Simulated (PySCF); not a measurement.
# NH$_{5}$O$_{2}$: NMR shielding calculation

System: NH$_{5}$O$_{2}$, SMILES NO.O.
Method: GIAO PBE0/pcSseg-1 NMR shielding, non-relativistic, gas phase (PySCF 2.14.0).

The geometry comes from this level: PBE0-D3(BJ)/def2-SVPD, rigid scan. Figures and captions count atoms from 1; the log counts them from 0 in places.

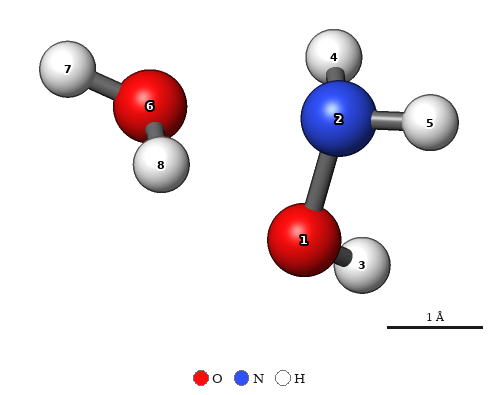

The input geometry (ball-and-stick view, seen at a tilt; atoms are numbered from 1 in the order of the input). Bond lengths as drawn: H–N 1.02 Å, H–O 0.96 to 0.97 Å and N–O 1.41 Å.

Input
```
{"job": {"kind": "nmr", "xc": "PBE0", "basis": "pcSseg-1", "pop": false}, "charge": 0, "multiplicity": 1, "parts": [{"atoms": "0-4", "charge": 0, "multiplicity": 1}, {"atoms": "5-7", "charge": 0, "multiplicity": 1}]}
O      0.345484    -0.477146    -0.730961
N     -0.596426    -0.334134     0.306212
H      0.528432     0.392306    -1.112386
H     -1.443308     0.069190    -0.097330
H     -0.215004     0.309233     0.996998
O     -1.981590    -0.700930    -2.575919
H     -2.521989    -1.479072    -2.728764
H     -1.163054    -1.023196    -2.168903
```

The first line tells a small driver script what to run in PySCF; the rest is the geometry in Å.

Command:
```bash
OMP_NUM_THREADS=1 python <driver script> task.json out
```

The program's output
```
coarse grid: 6336 points
cycle   1  E = -207.7433326204  dE =  1.183e-01  |g| = 8.116e-01  |ddm| = 2.146e+00
cycle   2  E = -207.6654956235  dE =  7.784e-02  |g| = 1.061e+00  |ddm| = 1.032e+00
cycle   3  E = -207.8592051427  dE = -1.937e-01  |g| = 7.651e-02  |ddm| = 6.121e-01
cycle   4  E = -207.8600215357  dE = -8.164e-04  |g| = 3.477e-02  |ddm| = 5.069e-02
cycle   5  E = -207.8602356565  dE = -2.141e-04  |g| = 7.695e-03  |ddm| = 2.078e-02
cycle   6  E = -207.8602447753  dE = -9.119e-06  |g| = 2.315e-03  |ddm| = 4.584e-03
final grid: 60272 points
cycle   7  E = -207.8939108569  dE = -1.498e-05  |g| = 7.510e-03  |ddm| = 1.096e-02
cycle   8  E = -207.8938974625  dE =  1.339e-05  |g| = 1.155e-02  |ddm| = 8.932e-03
cycle   9  E = -207.8939204634  dE = -2.300e-05  |g| = 3.066e-04  |ddm| = 5.531e-03
cycle  10  E = -207.8939204737  dE = -1.025e-08  |g| = 1.966e-04  |ddm| = 2.764e-04
cycle  11  E = -207.8939204805  dE = -6.871e-09  |g| = 2.214e-05  |ddm| = 1.176e-04
cycle  12  E = -207.8939204806  dE = -8.220e-11  |g| = 9.076e-06  |ddm| = 1.975e-05
```

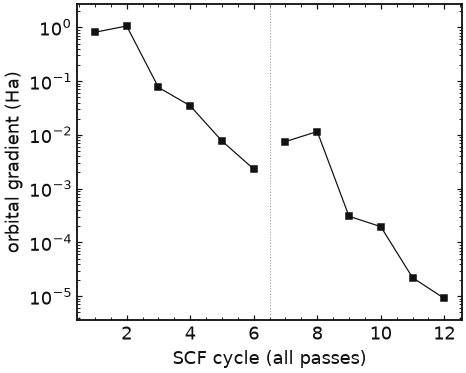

Convergence of the self-consistent field: orbital gradient against the SCF cycle. The dotted line marks the change from a coarse to the final integration grid. The first 6 cycles use a coarse grid, the final grid takes over at cycle 7, and the field converges after 12 cycles in all.

```
converged SCF energy = -207.8939204806

GIAO shielding tensors (ppm)
atom      isotropic    diamagn.    paramagn.     s11        s22        s33       span
  0 O      259.900     384.546    -124.646    219.456    242.566    317.677     98.221
  1 N      134.452     309.364    -174.912     43.219    105.647    254.492    211.273
  2 H       29.014      31.753      -2.739     20.846     26.850     39.347     18.500
  3 H       26.208      30.500      -4.292     20.641     25.831     32.151     11.510
  4 H       26.830      30.382      -3.552     21.726     24.678     34.087     12.361
  5 O      339.531     386.795     -47.263    308.579    338.617    371.398     62.819
  6 H       31.037      30.051       0.986     23.295     25.070     44.746     21.451
  7 H       28.898      30.916      -2.018     19.530     22.401     44.762     25.232
```

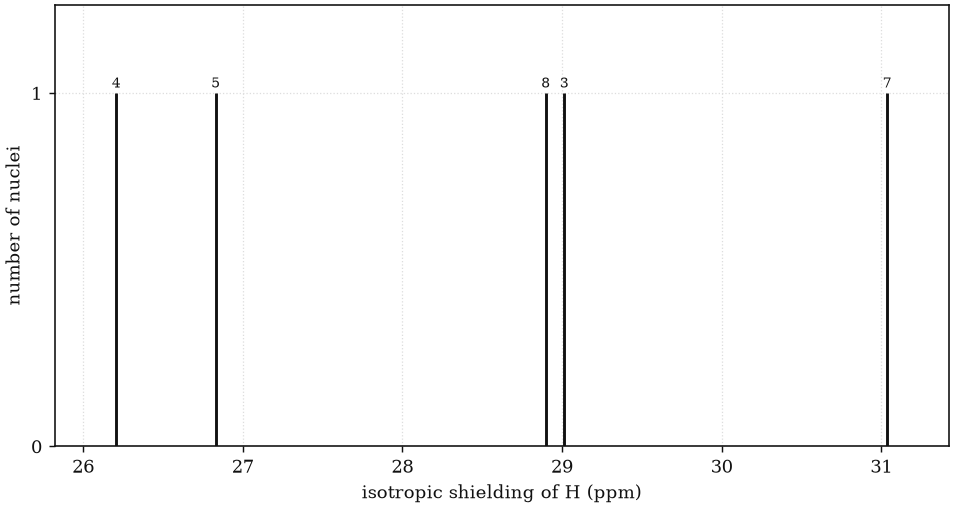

Isotropic shieldings of the hydrogen nuclei in this fixed geometry, labelled by atom number; shielding grows to the right, so chemical shift grows to the left. The least shielded is H4 (26.2 ppm), the most shielded H7 (31.0 ppm).

Summary

```tsv
quantity	value
outcome	converged
total energy	−207.893920 hartree
HOMO	−7.51 eV
LUMO	0.89 eV
dipole moment	1.47 D
isotropic shielding, O	259.9 to 339.5 ppm
isotropic shielding, N	134.5 ppm
isotropic shielding, H	26.2 to 31.0 ppm
hardware	1 CPU thread, shared host
wall time	6.7 s
peak memory	0.37 GiB
```

Hardware: one thread of AMD EPYC. The machine was shared with other jobs.
